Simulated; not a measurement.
# Single-point calculation, with input and output: InHOF

System: InHOF, multiplicity 2.
Method: MP2/def2-TZVPP, UHF, core potentials def2-TZVPP.

The geometry was optimised with B3LYP/def2-SVP.

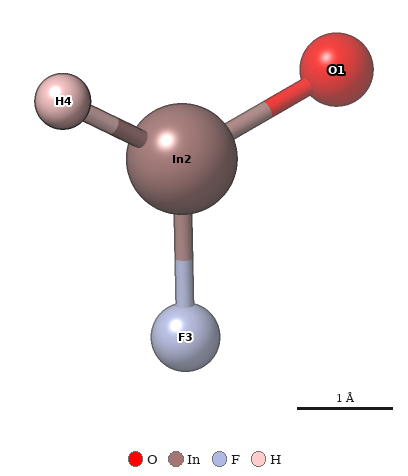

*The structure as given in the input (ball-and-stick view, seen at a tilt; atoms are numbered from 1 in the order of the input). Sticks mark near contacts.*

**The input**
```yaml
basis:
  gaussian: {orbitals: def2-TZVPP}
crystal:
  periodic: [false, false, false]
  atoms:
    - symbol: O
      position_ang: [-1.318313, -0.312706, -0.601894]
    - symbol: In
      position_ang: [0.502939, 0.022743, 0.224481]
    - symbol: F
      position_ang: [1.218747, -1.691287, 0.863656]
    - symbol: H
      position_ang: [1.371627, 1.477850, 0.398057]
magnetization: {spin_polarized: true, initial_magnetization: 1}
correlation: {method: mp2, frozen_orbitals: {F: 1, H: 0, In: 4, O: 1}}
```

Launched with:
```bash
dft run molecule.yaml --threads 1 --pin off --max-ram 3480MiB --events-out events.jsonl --progress --plain --runs-dir runs
```

**The program's output**
```
Functional definition: HF
  name "HF"
  exchange = exact_x
  correlation = 0
970 factors; integrals over basis functions are off by at most 8.5e-4 eV
mean field evaluation 1: about -9898.7974 eV, gradient 4.0e1 eV
mean field evaluation 2: about -9898.8004 eV, gradient 4.0e1 eV
mean field evaluation 4: about -9907.9760 eV, gradient 6.5e0 eV
mean field evaluation 8: about -9908.7269 eV, gradient 1.4e0 eV
mean field evaluation 16: about -9909.0840 eV, gradient 2.8e-1 eV
mean field evaluation 32: about -9909.0805 eV, gradient 7.0e-2 eV
mean field evaluation 64: about -9904.3525 eV, gradient 8.1e0 eV
mean field evaluation 96: about -9908.5870 eV, gradient 1.9e0 eV
mean field -9909.08492405 eV, -364.1521543400 hartree, gradient 5.8e-6 eV, S^2 0.763407; 7 other end points of the search recorded, 0 dependent functions left out
6 core orbitals not correlated: weight in the atoms' cores, before any rotation towards them, 1.000 or more for the frozen orbitals, at most 0.000 for the correlated occupied ones
reference -9909.08492405 eV, -364.1521543400 hartree; 14, 13 occupied and 106, 107 virtual orbitals, 970 factors
second order -19.59907389 eV of doubles, -0.00000000 eV of singles
Total energy: -9928.68399794 eV, -364.8724070207 hartree
```

**Summary**

```tsv
quantity	value
outcome	converged
total energy	−364.872407 hartree
SCF energy	−364.152154 hartree
MP2 energy	−364.872407 hartree
correlation energy	−0.720253 hartree
basis functions	126
⟨S²⟩	0.763
SCF solution under orbital rotations	stable
hardware	1 thread of Arm Neoverse V2, 24 GiB of memory available, shared host
wall time	11 s
peak memory	0.27 GiB
```
